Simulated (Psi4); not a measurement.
# Single-point calculation of Si2NH5F

The run: single-point calculation of Si2NH5F, multiplicity 2. Method and program: BP86/def2-TZVP, UKS (Psi4 1.11).

The geometry comes from this level: PBE0-D4/def2-TZVP.

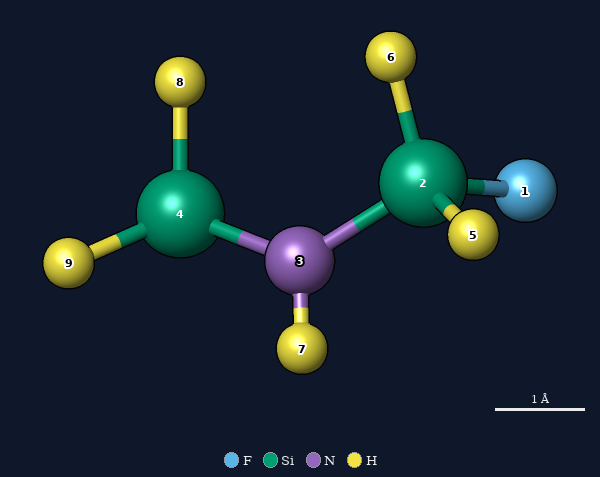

*The input geometry (ball-and-stick view, seen at a tilt; atoms are numbered from 1 in the order of the input).*

Input (calc.inp)
```
memory 1600 MB

molecule {
  0 2
  F     -3.36031099     2.28448991    -2.23327833
  Si    -0.54424112     2.12329627    -1.14309533
  N      0.45636886    -0.92861142    -0.76155963
  Si     0.04459754    -2.89808398     1.82906592
  H      1.08904917     3.39980627    -3.02129413
  H     -0.57220907     3.36333456     1.35833514
  H      1.13459157    -1.78049995    -2.33286690
  H     -0.46543954    -1.22832198     4.03683295
  H      2.38445642    -4.42328194     2.23497909
  units bohr
  symmetry c1
}

set basis def2-TZVP
set reference uks
set puream true
set scf_type df
set dft_radial_points 15
set dft_spherical_points 26
set maxiter 100

energy("bp86")
```

Hardware: 1 thread of Intel Xeon (Granite Rapids), 16 GiB of memory available, shared host.

Run as:
```bash
psi4 calc.inp calc.out -n 1
```

What the program printed
```
Psi4 1.11 release

   => Loading Basis Set <=

    Name: DEF2-TZVP
    Role: ORBITAL
    Keyword: BASIS

         ---------------------------------------------------------
                                   SCF
                              UKS Reference
                        1 Threads,   1525 MiB Core
         ---------------------------------------------------------

  ==> Geometry <==

    Molecular point group: c1
    Full point group: C1

    Geometry (in Bohr), charge = 0, multiplicity = 2:

       Center              X                  Y                   Z               Mass
    ------------   -----------------  -----------------  -----------------  -----------------
         F           -2.638671824801     2.198869228208    -1.897005799928    18.998403162730
         SI           0.177398045199     2.037675588208    -0.806822799928    27.976926534650
         N            1.178008025199    -1.014232101792    -0.425287099928    14.003074004430
         SI           0.766236705199    -2.983704661792     2.165338450072    27.976926534650
         H            1.810688335199     3.314185588208    -2.685021599928     1.007825032230
         H            0.149430095199     3.277713878208     1.694607670072     1.007825032230
         H            1.856230735199    -1.866120631792    -1.996594369928     1.007825032230
         H            0.256199625199    -1.313942661792     4.373105480072     1.007825032230
         H            3.106095585199    -4.508902621792     2.571251620072     1.007825032230

  Running in c1 symmetry.

  Rotational constants: A =      0.40881  B =      0.06958  C =      0.06559 [cm^-1]
  Rotational constants: A =  12255.80938  B =   2085.99774  C =   1966.28617 [MHz]
  Nuclear repulsion =  217.045251755645751

  Charge       = 0
  Multiplicity = 2
  Electrons    = 49
  Nalpha       = 25
  Nbeta        = 24

  ==> Algorithm <==

  SCF Algorithm Type is DF.
  DIIS enabled.
  MOM disabled.
  Fractional occupation disabled.
  Guess Type is SAD.
  Energy threshold   = 1.00e-06
  Density threshold  = 1.00e-06
  Integral threshold = 1.00e-12

  ==> Primary Basis <==

  Basis Set: DEF2-TZVP
    Blend: DEF2-TZVP
    Number of shells: 68
    Number of basis functions: 166
    Number of Cartesian functions: 186
    Spherical Harmonics?: true
    Max angular momentum: 3

  ==> DFT Potential <==

   => LibXC <=

    Version 7.1.2

   => Composite Functional: BP86 <=

    BP86 GGA Exchange-Correlation Functional

    Deriv               =              1
    GGA                 =           TRUE
    Meta                =          FALSE

    Exchange Hybrid     =          FALSE
    MP2 Hybrid          =          FALSE

   => Exchange Functionals <=

    1.0000     XC_GGA_X_B88

   => Correlation Functionals <=

    1.0000     XC_GGA_C_P86

   => LibXC Density Thresholds  <==

    XC_GGA_C_P86:  1.00E-15
    XC_GGA_X_B88:  1.00E-15

   => Molecular Quadrature <=

    Radial Scheme          =       TREUTLER
    Pruning Scheme         =           NONE
    Nuclear Scheme         =       TREUTLER

    Blocking Scheme        =         OCTREE
    BS radius alpha        =              1
    Pruning alpha          =              1
    Radial Points          =             15
    Spherical Points       =             26
    Total Points           =           3455
    Total Blocks           =             47
    Max Points             =            155
    Max Functions          =            163
    Weights Tolerance      =       1.00E-15

   => Loading Basis Set <=

    Name: (DEF2-TZVP AUX)
    Role: JKFIT
    Keyword: DF_BASIS_SCF

  ==> Integral Setup <==

  DFHelper Memory: AOs need 0.105 GiB; user supplied 1.104 GiB.
  SCF_SUBTYPE=INCORE selected. In-core MEM_DF algorithm will be used.
  Using in-core AOs.

  ==> MemDFJK: Density-Fitted J/K Matrices <==

    J tasked:                   Yes
    K tasked:                    No
    wK tasked:                   No
    Memory [MiB]:              1130
    Algorithm:                 Core
    Schwarz Cutoff:           1E-12
    Mask sparsity (%):       4.6523
    Fitting Condition:        1E-10

   => Auxiliary Basis Set <=

  Basis Set: (DEF2-TZVP AUX)
    Blend: DEF2-UNIVERSAL-JKFIT
    Number of shells: 156
    Number of basis functions: 500
    Number of Cartesian functions: 596
    Spherical Harmonics?: true
    Max angular momentum: 4

  Cached 100.0% of DFT collocation blocks in 0.014 [GiB].

  Minimum eigenvalue in the overlap matrix is 1.7294567126E-03.
  Reciprocal condition number of the overlap matrix is 2.6615791081E-04.
    Using symmetric orthogonalization.

  ==> Pre-Iterations <==

  SCF Guess: Superposition of Atomic Densities via on-the-fly atomic UHF (no occupation information).

   -------------------------
    Irrep   Nso     Nmo
   -------------------------
     A        166     166
   -------------------------
    Total     166     166
   -------------------------

  ==> Iterations <==

                           Total Energy        Delta E     RMS |[F,P]|

   @DF-UKS iter SAD:  -736.30613848043129   -7.36306e+02   0.00000e+00
   @DF-UKS iter   1:  -736.33257442512729   -2.64359e-02   6.64360e-03 ADIIS/DIIS
   @DF-UKS iter   2:  -734.35987152522341    1.97270e+00   1.17306e-02 ADIIS/DIIS
   @DF-UKS iter   3:  -736.73493300887401   -2.37506e+00   2.11420e-03 ADIIS/DIIS
   @DF-UKS iter   4:  -736.79300467274845   -5.80717e-02   1.17391e-03 ADIIS/DIIS
   @DF-UKS iter   5:  -736.80182729156036   -8.82262e-03   6.92895e-04 ADIIS/DIIS
   @DF-UKS iter   6:  -736.80581067941102   -3.98339e-03   8.32584e-05 DIIS
   @DF-UKS iter   7:  -736.80589682469315   -8.61453e-05   2.35221e-05 DIIS
   @DF-UKS iter   8:  -736.80590586149265   -9.03680e-06   4.97730e-06 DIIS
   @DF-UKS iter   9:  -736.80590634435339   -4.82861e-07   1.67175e-06 DIIS
   @DF-UKS iter  10:  -736.80590639650791   -5.21545e-08   5.54656e-07 DIIS
  Energy and wave function converged.

  ==> Post-Iterations <==

   Electrons on quadrature grid:
      Nalpha   =   25.0587304616 ; deviation = 5.873e-02
      Nbeta    =   24.0554352287 ; deviation = 5.544e-02
      Ntotal   =   49.1141656903 ; deviation = 1.142e-01

   WARNING: large deviation in the electron count on grid detected. Check grid size!   @Spin Contamination Metric:   1.959372121E-03
   @S^2 Expected:                7.500000000E-01
   @S^2 Observed:                7.519593721E-01
   @S   Expected:                5.000000000E-01
   @S   Observed:                5.000000000E-01

    Orbital Energies [Eh]
    ---------------------

    Alpha Occupied:

       1A    -65.475995     2A    -65.452612     3A    -24.268708
       4A    -14.009700     5A     -5.087492     6A     -5.066927
       7A     -3.502806     8A     -3.501023     9A     -3.499932
      10A     -3.483163    11A     -3.480237    12A     -3.479177
      13A     -1.089498    14A     -0.795425    15A     -0.517319
      16A     -0.498932    17A     -0.438111    18A     -0.403187
      19A     -0.395985    20A     -0.377036    21A     -0.340459
      22A     -0.321580    23A     -0.305833    24A     -0.289792
      25A     -0.174397

    Alpha Virtual:

      26A     -0.036319    27A     -0.010303    28A      0.015279
      29A      0.020068    30A      0.023098    31A      0.045998
      32A      0.057855    33A      0.082501    34A      0.110282
      35A      0.137073    36A      0.147742    37A      0.152835
      38A      0.156496    39A      0.172012    40A      0.183492
      41A      0.193364    42A      0.212051    43A      0.246118
      44A      0.274456    45A      0.283655    46A      0.287222
      47A      0.303006    48A      0.337450    49A      0.360794
      50A      0.385443    51A      0.392573    52A      0.425201
      53A      0.452080    54A      0.467711    55A      0.495273
      56A      0.514395    57A      0.537815    58A      0.554005
      59A      0.565799    60A      0.613977    61A      0.622272
      62A      0.647578    63A      0.679943    64A      0.807800
      65A      0.834977    66A      0.844467    67A      0.853841
      68A      0.873231    69A      0.881997    70A      0.898200
      71A      0.907221    72A      0.912079    73A      0.940680
      74A      0.944896    75A      0.962125    76A      0.972790
      77A      0.988835    78A      0.998905    79A      1.026455
      80A      1.068128    81A      1.082002    82A      1.113125
      83A      1.133235    84A      1.149324    85A      1.151964
      86A      1.198248    87A      1.232294    88A      1.288716
      89A      1.306447    90A      1.349941    91A      1.395132
      92A      1.412350    93A      1.441879    94A      1.485561
      95A      1.534227    96A      1.586652    97A      1.628848
      98A      1.642306    99A      1.690173   100A      1.738323
     101A      1.747638   102A      1.779314   103A      1.853847
     104A      1.885027   105A      1.908307   106A      1.930785
     107A      1.983576   108A      2.015565   109A      2.050916
     110A      2.064534   111A      2.110085   112A      2.172421
     113A      2.208007   114A      2.215420   115A      2.270590
     116A      2.298297   117A      2.316545   118A      2.385394
     119A      2.438498   120A      2.464191   121A      2.518697
     122A      2.565383   123A      2.612609   124A      2.650654
     125A      2.740728   126A      2.769160   127A      2.869635
     128A      3.139523   129A      3.210392   130A      3.247365
     131A      3.562427   132A      3.887959   133A      3.927339
     134A      4.048138   135A      4.100206   136A      4.107669
     137A      4.203312   138A      4.238659   139A      4.619225
     140A      4.733757   141A      4.789765   142A      5.002041
     143A      5.052386   144A      5.363364   145A      5.938251
     146A      6.048034   147A      6.097495   148A      6.115884
     149A      6.380077   150A      6.443185   151A      6.632120
     152A      6.717734   153A      6.742041   154A      6.758567
     155A      6.798812   156A      6.839086   157A      7.077839
     158A      8.162567   159A      8.167738   160A      8.417087
     161A      8.439078   162A      8.615350   163A     10.706016
     164A     11.309479   165A     31.516238   166A     56.434568

    Beta Occupied:

       1A    -65.475965     2A    -65.450254     3A    -24.268678
       4A    -14.007673     5A     -5.087444     6A     -5.064222
       7A     -3.502661     8A     -3.501009     9A     -3.499909
      10A     -3.478358    11A     -3.477306    12A     -3.476400
      13A     -1.089425    14A     -0.791012    15A     -0.515267
      16A     -0.491041    17A     -0.435345    18A     -0.402340
      19A     -0.394335    20A     -0.373756    21A     -0.338126
      22A     -0.315585    23A     -0.303772    24A     -0.277737

    Beta Virtual:

      25A     -0.115588    26A     -0.029327    27A     -0.007235
      28A      0.023657    29A      0.028204    30A      0.040177
      31A      0.048842    32A      0.060514    33A      0.086918
      34A      0.124483    35A      0.143232    36A      0.155036
      37A      0.157872    38A      0.173590    39A      0.188226
      40A      0.189331    41A      0.201788    42A      0.217911
      43A      0.253546    44A      0.283317    45A      0.296355
      46A      0.299880    47A      0.310339    48A      0.343243
      49A      0.372464    50A      0.393960    51A      0.402383
      52A      0.426388    53A      0.457027    54A      0.474071
      55A      0.500983    56A      0.519974    57A      0.541448
      58A      0.564608    59A      0.574679    60A      0.617005
      61A      0.623465    62A      0.648134    63A      0.681195
      64A      0.817093    65A      0.845050    66A      0.856234
      67A      0.865694    68A      0.884833    69A      0.889168
      70A      0.907455    71A      0.923956    72A      0.929959
      73A      0.947454    74A      0.953495    75A      0.968632
      76A      0.984448    77A      1.001751    78A      1.014915
      79A      1.035499    80A      1.089143    81A      1.098156
      82A      1.127918    83A      1.145136    84A      1.155124
      85A      1.173736    86A      1.205773    87A      1.255407
      88A      1.301545    89A      1.317304    90A      1.357959
      91A      1.399661    92A      1.424479    93A      1.448011
      94A      1.492908    95A      1.538429    96A      1.592242
      97A      1.632736    98A      1.648935    99A      1.698777
     100A      1.743138   101A      1.757067   102A      1.781596
     103A      1.858430   104A      1.893974   105A      1.911914
     106A      1.943106   107A      1.989407   108A      2.018877
     109A      2.053801   110A      2.066623   111A      2.114707
     112A      2.176651   113A      2.210771   114A      2.222317
     115A      2.275544   116A      2.304525   117A      2.320938
     118A      2.388098   119A      2.439793   120A      2.465526
     121A      2.519034   122A      2.572159   123A      2.613478
     124A      2.652777   125A      2.746691   126A      2.772494
     127A      2.873147   128A      3.142413   129A      3.211140
     130A      3.247521   131A      3.562784   132A      3.889846
     133A      3.933144   134A      4.053000   135A      4.106462
     136A      4.112738   137A      4.208485   138A      4.240264
     139A      4.628628   140A      4.743087   141A      4.798439
     142A      5.004608   143A      5.055967   144A      5.365793
     145A      5.955686   146A      6.049379   147A      6.101445
     148A      6.116530   149A      6.381549   150A      6.449814
     151A      6.632255   152A      6.717744   153A      6.742036
     154A      6.758620   155A      6.798863   156A      6.839231
     157A      7.078210   158A      8.162593   159A      8.167767
     160A      8.417239   161A      8.439183   162A      8.615499
     163A     10.713074   164A     11.309826   165A     31.518396
     166A     56.434597

    Final Occupation by Irrep:
              A
    DOCC [    24 ]
    SOCC [     1 ]
    NA   [    25 ]
    NB   [    24 ]

  @DF-UKS Final Energy:  -736.80590639650791

   => Energetics <=

    Nuclear Repulsion Energy =            217.0452517556457508
    One-Electron Energy =               -1451.8195196428605414
    Two-Electron Energy =                 559.2288398016162319
    DFT Exchange-Correlation Energy =     -61.2604783109092708
    Empirical Dispersion Energy =           0.0000000000000000
    VV10 Nonlocal Energy =                  0.0000000000000000
    Total Energy =                       -736.8059063965079076

  UHF NO Occupations:
  HONO-2 :   23  A 1.9998380
  HONO-1 :   24  A 1.9993212
  HONO-0 :   25  A 1.0000000
  LUNO+0 :   26  A 0.0006788
  LUNO+1 :   27  A 0.0001620
  LUNO+2 :   28  A 0.0000949
  LUNO+3 :   29  A 0.0000277

Computation Completed

Properties will be evaluated at   0.000000,   0.000000,   0.000000 [a0]

Properties computed using the SCF density matrix

 Multipole Moments:

 ------------------------------------------------------------------------------------
     Multipole            Electronic (a.u.)      Nuclear  (a.u.)        Total (a.u.)
 ------------------------------------------------------------------------------------

 L = 1.  Multiply by 2.5417464519 to convert [e a0] to [Debye]
 Dipole X            :         -4.3516412            4.8875406            0.5358994
 Dipole Y            :          1.4901347           -1.6512751           -0.1611404
 Dipole Z            :         -3.1563444            2.9265060           -0.2298384
 Magnitude           :                                                    0.6049629

 ------------------------------------------------------------------------------------

	total time  =          2 seconds =       0.03 minutes

    Psi4 run time: 0:00:01.72
```

Key numbers

```csv
quantity,value
outcome,converged
total energy,−736.805906 hartree
basis functions,166
⟨S²⟩,0.752
dipole moment,1.54 D
wall time,2.6 s
peak memory,0.32 GiB
```

Remarks

These settings are looser than, or depart from, a standard set-up, so the numbers are not reference values for this system.
